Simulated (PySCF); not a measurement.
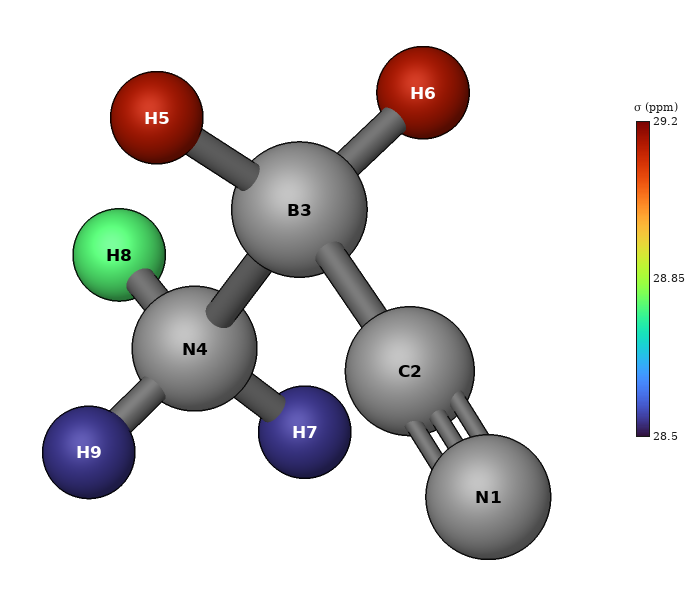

Atoms are coloured by their isotropic NMR shieldings (H only, the others grey). The computed structure is the end point of a PBE0-D3(BJ)/def2-SVP optimisation. No frequency run is at hand to confirm it as a minimum. Level of theory: GIAO ωB97X-D/pcSseg-2 NMR shielding, non-relativistic, gas phase (PySCF 2.14.0).

List the isotropic NMR shieldings of the H atoms.

```csv
atom,σ (ppm)
H5,29.15
H6,29.15
H7,28.54
H8,28.79
H9,28.54
```

Time and hardware: the wB97X-D/pcSseg-2 NMR shielding run behind this (9 atoms in its input) took 17 s (wall time) on one thread (processor not recorded).
